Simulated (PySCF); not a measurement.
# C5H3F2O2 (SMILES [O-]C1=COC(F)(F)C=C1) (charge −1): what the fields show

The calculation's input:

```
{"job": {"kind": "nmr", "xc": "PBE0", "basis": "pcSseg-1"}, "charge": -1, "multiplicity": 1}
O      2.777435     0.308889     0.260600
C      1.544642     0.070094     0.130134
C      0.986108    -1.167307    -0.083576
O     -0.405030    -1.425464    -0.231487
C     -1.264854    -0.429434    -0.162824
F     -2.263479    -0.752725     0.799916
F     -2.092057    -0.458370    -1.322487
C     -0.764786     0.932887     0.066052
C      0.548536     1.152263     0.199964
H      1.533192    -2.088874    -0.164308
H     -1.521006     1.703337     0.113391
H      0.922498     2.154015     0.368598
```

Command:

```sh
OMP_NUM_THREADS=1 python probes_run.py task.json out
```

Geometry: GFN2-xTB.

Theory: PBE0/pcSseg-1, SCF density, gas phase, non-relativistic (PySCF 2.14.0).

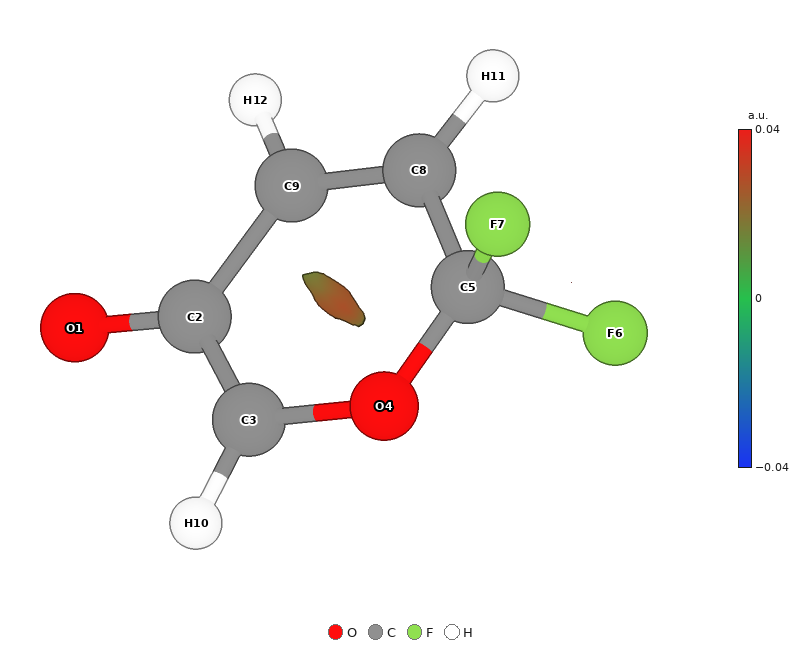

Figure 1. Non-covalent interaction (NCI) plot: the surface where the reduced density gradient is 0.5, for densities under 0.05 a.u., coloured by sign(λ₂)ρ; seen at a tilt.

Identify the weak interactions.

Inside the ring or cage of C2, C3, O4, C5, C8 and C9: steric crowding (red).

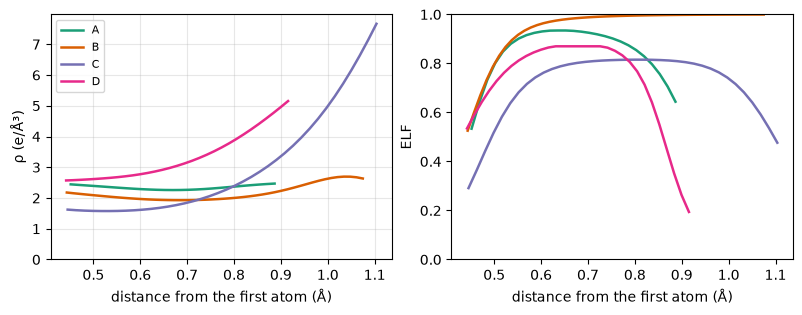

Figure 2. Electron density and ELF along straight lines between neighbouring atoms. The curves leave out the atomic cores.

Which curve belongs to which contact (C–C, C–F, C–H and C–O)? The first atom named is at distance zero.

Curve A: C–C (1.34 Å): ρ at the midpoint is about 2.3 e/Å³; the ELF peaks at about 0.95 between the atoms; a short, multiple covalent bond. Curve B: C–H (1.07 Å): ρ is about 2 e/Å³ halfway; the ELF climbs to about 1 towards the hydrogen, as it does in any bond to H; an ordinary covalent bond to hydrogen. Curve C: C–F (1.42 Å): ρ at the midpoint is about 1.9 e/Å³, with its minimum of 1.6 e/Å³ about 0.5 Å from C; the ELF peaks at about 0.80 between the atoms; a shared but strongly polarised pair. Curve D: C–O (1.26 Å): ρ at the midpoint is about 2.9 e/Å³; the ELF peaks at about 0.85 between the atoms; a short, strongly polar bond.

Timing: the PBE0/pcSseg-1 NMR shielding run behind this (12 atoms in its input) took 2 min of wall time on one thread of Intel Xeon at 2.5 GHz, with a peak memory of 0.82 GiB. The host was shared with other jobs.
